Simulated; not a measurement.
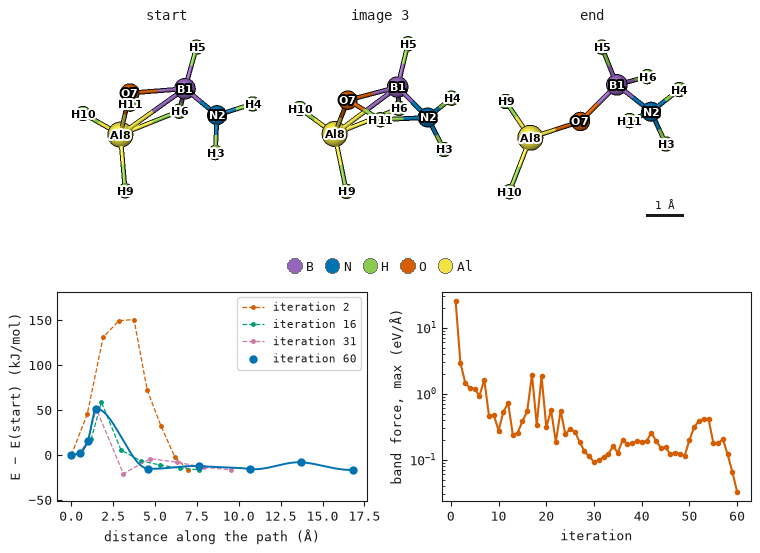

A nudged-elastic-band calculation for AlBNH7O. Images are numbered from 0 (start) to 8 (end). The plot follows the band through its iterations. The picture is a ball-and-stick view, seen at a tilt.

Method: RKS revPBE-D4/def2-SVP. Set-up: 7 movable images; climbing image; force threshold 0.05 eV/Å; iteration limit 60; starting path through a guess of the saddle point.

Did the band converge, and can the barrier be trusted?

Answer. The run is converged, with reservations. The band converged in 60 iterations. The largest component of the band force went from 25 to 0.033 eV/Å. The climbing image converged on the top of the path. Its vibrational analysis gives one imaginary mode (1279i cm⁻¹), as a transition state must have. The first iteration put the highest image at 577.4 kJ/mol. The energy climbs by 51.7 kJ/mol to image 3 and then falls by 68.0 kJ/mol, so the end point sits at −16.3 kJ/mol. The profile has 3 maxima (images 3, 5, 7) with a dip at image 4, 6 (−14.9 kJ/mol, −15.4 kJ/mol), so the process runs in steps.

Wall-clock times: revPBE-D4/def2-SVP vibrational analysis, 65 s; revPBE-D4/def2-SVP path search (11 atoms), 10 min. They ran on 2 threads of Arm Neoverse V1. The times give a sense of scale, and aren't a controlled comparison. The hosts were shared with other jobs. The program was a development build.
